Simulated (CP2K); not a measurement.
# SbH2Cl (SMILES [H][Sb]([H])[Cl]): GFN1-xTB

What is the vertical ionisation energy of SbH2Cl at GFN1-xTB? 

The results are computed with CP2K 2026.2.

1 further run of the same task is left out (set aside as unsound or not needed).

### 1 The system as given

The species is SbH2Cl (4 atoms), meant as a singlet with charge 0. SMILES: `[H][Sb]([H])[Cl]`. Geometry: a GFN2-xTB relaxation, a rough one for these elements and not checked as a minimum.

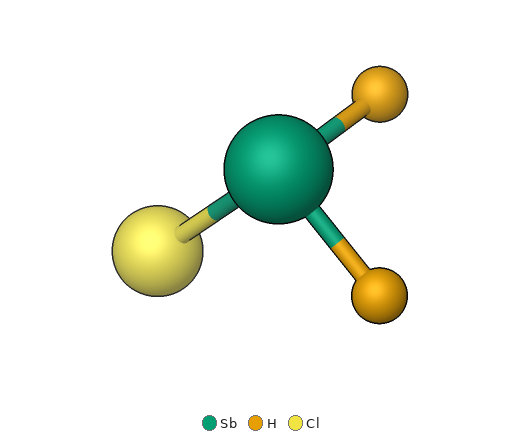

Viewed from a chosen angle; antimony teal, hydrogen amber, chlorine yellow.

### 2 A single-point energy at GFN1-xTB

Input file job.inp:

```
&FORCE_EVAL
   METHOD QUICKSTEP
   &DFT
      CHARGE 0
      MULTIPLICITY 1
      &QS
         METHOD XTB
         EPS_DEFAULT 1.0E-10
         &XTB
            GFN_TYPE TBLITE
            &TBLITE
               METHOD GFN1
            &END
            CHECK_ATOMIC_CHARGES F
         &END
      &END
      &POISSON
         PERIODIC NONE
         POISSON_SOLVER ANALYTIC
      &END
      # SCF settings
      &SCF
         SCF_GUESS ATOMIC
         EPS_SCF 1.0E-07
         MAX_SCF 150
         ADDED_MOS 8
         &DIAGONALIZATION
            ALGORITHM STANDARD
         &END
         &MIXING
            METHOD DIRECT_P_MIXING
            ALPHA 0.4
         &END
         &SMEAR ON
            METHOD FERMI_DIRAC
            ELECTRONIC_TEMPERATURE [K] 300
         &END
      &END
      &PRINT
         &MOMENTS
            PERIODIC F
            REFERENCE COM
            MAX_MOMENT 1
         &END
         &MO ON
            ENERGIES T
            OCCUPATION_NUMBERS T
            NDIGITS 6
            &EACH
               QS_SCF 0
            &END
            ADD_LAST NUMERIC
         &END
         &HIRSHFELD OFF
         &END
      &END
   &END
   # structure
   &SUBSYS
      &CELL
         ABC [angstrom] 18.4 18.9 17.3
         PERIODIC NONE
      &END
      &COORD
         Sb     0.057890     0.113810     0.814180
         H      1.451710     0.120940    -0.163880
         H     -0.570030     1.338380    -0.188270
         Cl    -0.939570    -1.573130    -0.462030
      &END
      &TOPOLOGY
         &CENTER_COORDINATES
         &END
      &END
   &END
&END
&GLOBAL
   PROJECT_NAME job
   RUN_TYPE ENERGY
   PRINT_LEVEL MEDIUM
&END
```

Started as:

```console
$ OMP_NUM_THREADS=1 cp2k.psmp job.inp > job.out
```

Standard output:

```text
CP2K| version string:                                       CP2K version 2026.2
[...]
 GLOBAL| Method name                                                        CP2K
[...]
 GLOBAL| Run type                                                         ENERGY
[...]
                             - Atoms:                                          4
[...]
                             - Spherical basis functions:                     22
[...]
 Number of electrons:                                                         14
[...]
  *** SCF run converged in    11 steps ***
[...]
  Fermi energy:                                                -0.26901332706722
[...]
 TB_DIPOLE| Moment [Debye]          0.58801258       1.01342959       1.61732225
 TB_DIPOLE| Derivative [a.u.]       0.00000000       0.00000000       0.00000000
[...]
 ENERGY| Total FORCE_EVAL ( QS ) energy [hartree]             -7.892230670805835
[...]
```

It took 0.91 s on 1 thread of Intel Xeon 6975P-C (Granite Rapids), shared host; peak memory 0.19 GiB.

### 3 The doublet cation

Input file job.inp:

```
&GLOBAL
 PROJECT job
 RUN_TYPE ENERGY
 PRINT_LEVEL MEDIUM
&END GLOBAL

&FORCE_EVAL
 METHOD QUICKSTEP
 &DFT
  CHARGE 1
  MULTIPLICITY 2
  SPIN_POLARIZED T
  &QS
   METHOD XTB
   EPS_DEFAULT 1.0E-10
   &XTB
    GFN_TYPE TBLITE
    &TBLITE
     METHOD GFN1
    &END TBLITE
    CHECK_ATOMIC_CHARGES F
   &END XTB
  &END QS
  # isolated system
  &POISSON
   PERIODIC NONE
   POISSON_SOLVER ANALYTIC
  &END POISSON
  # self-consistent field
  &SCF
   SCF_GUESS ATOMIC
   EPS_SCF 1.0E-07
   MAX_SCF 150
   ADDED_MOS 2
   &DIAGONALIZATION
    ALGORITHM STANDARD
   &END DIAGONALIZATION
   &MIXING
    METHOD DIRECT_P_MIXING
    ALPHA 0.4
   &END MIXING
  &END SCF
  # extra output
  &PRINT
   &MOMENTS
    PERIODIC F
    REFERENCE COM
    MAX_MOMENT 1
   &END MOMENTS
   &MO ON
    ENERGIES T
    OCCUPATION_NUMBERS T
    NDIGITS 6
    &EACH
     QS_SCF 0
    &END EACH
    ADD_LAST NUMERIC
   &END MO
   &HIRSHFELD OFF
   &END HIRSHFELD
  &END PRINT
 &END DFT
 # structure
 &SUBSYS
  &CELL
   ABC 18.4 18.9 17.3
   PERIODIC NONE
  &END CELL
  &COORD
   Sb     0.057890     0.113810     0.814180
   H      1.451710     0.120940    -0.163880
   H     -0.570030     1.338380    -0.188270
   Cl    -0.939570    -1.573130    -0.462030
  &END COORD
  &TOPOLOGY
   &CENTER_COORDINATES
   &END CENTER_COORDINATES
  &END TOPOLOGY
 &END SUBSYS
&END FORCE_EVAL
```

Started as:

```console
$ OMP_NUM_THREADS=1 cp2k.psmp job.inp > job.out
```

Standard output:

```text
CP2K| version string:                                       CP2K version 2026.2
[...]
 GLOBAL| Method name                                                        CP2K
[...]
 GLOBAL| Run type                                                         ENERGY
[...]
                             - Atoms:                                          4
[...]
                             - Spherical basis functions:                     22
[...]
 Number of electrons:                                                          7
[...]
  *** SCF run converged in    18 steps ***
[...]
  Fermi energy:                                                -0.68749996225333
[...]
 TB_DIPOLE| Moment [Debye]         -0.13571941      -0.26202294      -1.69013120
 TB_DIPOLE| Derivative [a.u.]       0.00000000       0.00000000       0.00000000
[...]
 ENERGY| Total FORCE_EVAL ( QS ) energy [hartree]             -7.329787080541641
[...]
```

Run time: 0.91 s. Hardware: 1 thread of Intel Xeon 6975P-C (Granite Rapids), shared host; peak memory 0.19 GiB.

### 4 Outcome

At GFN1-xTB:

| quantity | value |
| --- | --- |
| singlet SbH2Cl: total energy | -7.89223 Eh |
| singlet SbH2Cl: dipole moment (from atomic charges alone) | 2.00 D |
| singlet SbH2Cl: HOMO energy | -12.14 eV |
| singlet SbH2Cl: LUMO energy | -6.40 eV |
| singlet SbH2Cl: HOMO–LUMO gap | 5.74 eV |
| doublet cation: total energy | -7.32979 Eh |
| doublet cation: HOMO energy (highest over α and β) | -18.85 eV |
| doublet cation: LUMO energy (lowest over α and β) | -18.57 eV |
| vertical ionisation energy (to the doublet cation) | 15.305 eV |

What this shows: Removing an electron at fixed nuclei costs 15.30 eV (353 kcal/mol). No empirical shift is applied, and without it xTB methods put this difference several eV too high. The dipole (singlet SbH2Cl) comes from point charges on the atoms alone, without atomic dipoles, so it is partial.
